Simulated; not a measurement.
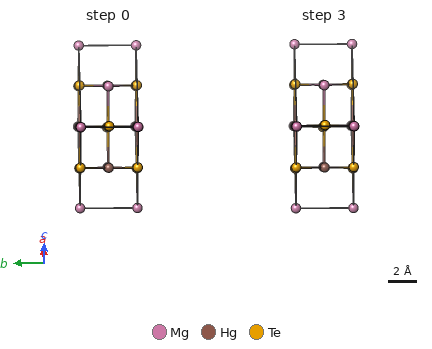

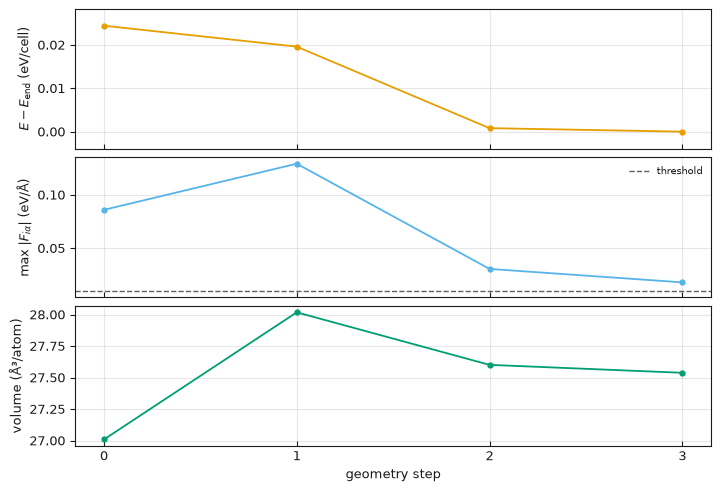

First and last geometry of a relaxation of a crystal of MgHg4Te5 (built on the KNa4Cl5-12 type type), with the history of the run. Style: ball-and-stick. Shown: the conventional cell (2 times the calculation's cell), from a free direction. Lengths and directions refer to the drawn axes.

Theory: DFT, r2SCAN+rVV10, plane waves, PAW. (plane-wave cutoff 500 eV; k-point mesh 6 × 6 × 4; occupations fermi dirac; smearing width 0.03 eV; no spin polarisation; cell and atoms relaxed; force threshold 0.01 eV/Å; at most 120 steps)

What do the curves and the structures tell?

The run was cut off at its time limit before the relaxation converged, so the last structure is only a point on the way. The largest moves relative to the cell, 0.033 Å, are those of Te atoms. By element the largest moves are Te 0.033 Å, Hg 0.006 Å. Mg stays in place. The drawn cell changes as follows: a 14.104 → 14.210 Å (+0.8 %), b 4.237 → 4.251 Å (+0.3 %), c 10.379 → 10.468 Å (+0.9 %); the volume changes by +2.0 %. Some distances before and after: Hg–Te 3.036 → 3.089 Å, Hg–Te 3.088 → 3.134 Å, Hg–Te 3.021 → 3.054 Å, Hg–Te 3.056 → 3.086 Å. The space group stays C2/m (No. 12). After 3 geometry steps the energy has fallen by 24.4 meV per cell of the calculation. Largest force component: 0.086 eV/Å at the start, 0.018 eV/Å at the end. Pressure: 1.10 GPa at the start and 0.03 GPa at the end. Cost: 7.7 min on 4 threads of Intel(R) Xeon(R) Processor @ 2.50GHz (Skylake/Cascade Lake) (shared host), peak memory 3.1 GiB.
